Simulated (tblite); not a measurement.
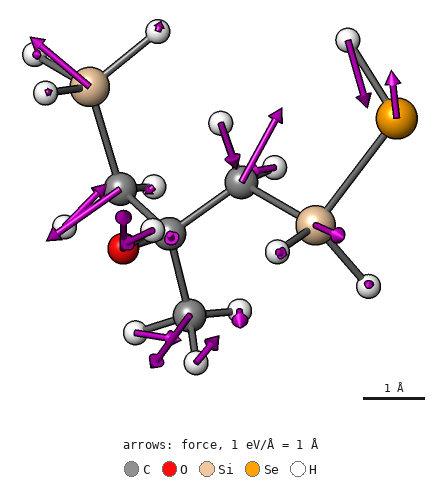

Starting geometry of C$_{4}$H$_{14}$OSeSi$_{2}$ with the computed forces as purple arrows. Style: ball-and-stick. Shown at a tilt.

All numbers below come from tblite, GFN2-xTB geometry optimisation, gas phase. 

> Is this structure relaxed? If not, where do the atoms go?

It isn't relaxed: the largest force vector, on a C atom, is 1.55 eV/Å. The final displacements have little in common with the starting forces (cosine between the two patterns 0.18). The largest move after the best rigid fit is that of an H atom, 1.84 Å. Largest moves by element: H 1.84 Å, Se 0.75 Å, Si 0.75 Å, O 0.52 Å, C 0.42 Å. Near-neighbour distances that change, for instance: O–Si 3.229 → 2.516 Å, H–Se 1.532 → 1.431 Å, C–Si 1.851 → 1.901 Å, C–H 1.129 → 1.093 Å. Among the angles between lasting bonds that change: Si–Se–H 110.5° → 97.5°, C–C–Si 115.7° → 106.0°, O–C–C 112.3° → 103.7°. Among other motions, groups turn about C–O by about 155°, C–C by about 35°, C–C by about 30°. After 272 geometry steps the energy has fallen by 19.3 kcal/mol. Cost: 2.6 s on 1 thread of Arm Neoverse V2, on a shared host.
